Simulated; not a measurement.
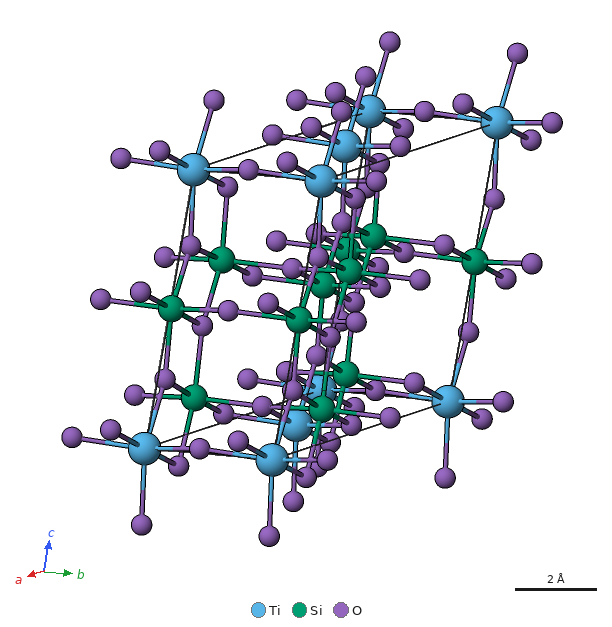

The image is a ball-and-stick drawing of a crystal, viewed slightly off an axis. The parallelepiped is the conventional unit cell. Some atoms of the next cells are drawn as well.

TiSi₃O₈, space group Cm (No. 8), a = 9.469 Å, b = 3.557 Å, c = 7.107 Å, α = 90.00°, β = 111.78°, γ = 90.00°. Starting structure: a structure type filled with these elements by a generator (whether the compound takes this form wasn't checked). Earlier steps of the study may have refined or changed the cell and positions. It was the input of a calculation with the program.

This one geometry was computed with an electronic-structure code (DFT, plane waves, PAW) at four levels of theory: PBE0, HSE06, r2SCAN and PBE. It was relaxed beforehand with r2SCAN.

### Which level gives the highest pressure at this volume, and what does that say about its equilibrium volume?

Highest: PBE (7.5 GPa), which points to the largest equilibrium volume. Lowest, with the smallest volume: PBE0 (-1.9 GPa) and HSE06 (-1.8 GPa). Levels within 0.5 GPa of each other can't be told apart.

### How does the band gap change with the level of theory?

PBE: a gap of 2.90 eV, indirect; r2SCAN: a gap of 3.26 eV, indirect; HSE06: a gap of 4.54 eV, indirect; PBE0: a gap of 5.31 eV, indirect.

### Collect the results in a table.

| level | cutoff (eV) | k-mesh of the run's cell | gap (eV) | pressure (GPa) |
| --- | --- | --- | --- | --- |
| PBE0 | 420 | 4×4×2 | 5.31 | -1.9 |
| HSE06 | 420 | 4×4×2 | 4.54 | -1.8 |
| r2SCAN | 500 | 8×8×4 | 3.26 | 0.0 |
| PBE | 420 | 8×8×4 | 2.90 | 7.5 |

Gaps are taken on the k-mesh, the band path or extra points of each run.

Wall times with 12 atoms in the input: PBE band structure, 6.6 s; r2SCAN single point, 16 s; PBE0 single point, 44 s; HSE06 single point, 51 s. They ran on one NVIDIA H100 GPU, with 2 threads of AMD EPYC 7R13 (Zen 3). The times give a sense of scale, and aren't a controlled comparison. The hosts were shared, and the program was a development build.
